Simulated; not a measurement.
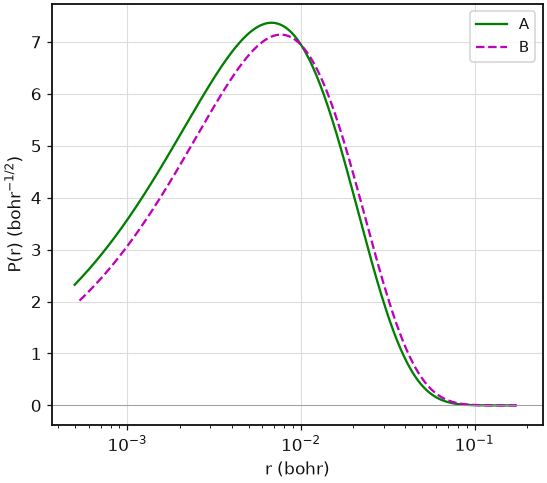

Two nuclei with the same 4 electrons, [He] 2s2, were computed: Am⁹¹⁺; Md⁹⁷⁺. Level of theory: Dirac Kohn-Sham, PBE, spin-unpolarised, spherical densities, finite nucleus. Computed with the in-house radial solver.

The plot shows P(r) = r R(r) of the 1s orbital in both runs (large components where relativistic).

**Assign A and B.**

A is Md⁹⁷⁺ (⟨r⟩ = 0.0118 bohr, eigenvalue −160.6 keV); B is Am⁹¹⁺ (⟨r⟩ = 0.0130 bohr, eigenvalue −138.3 keV). The larger nuclear charge pulls the orbital in.

Run times: two timed runs behind this needed 0.04 s of wall time each, on one thread (processor not recorded).
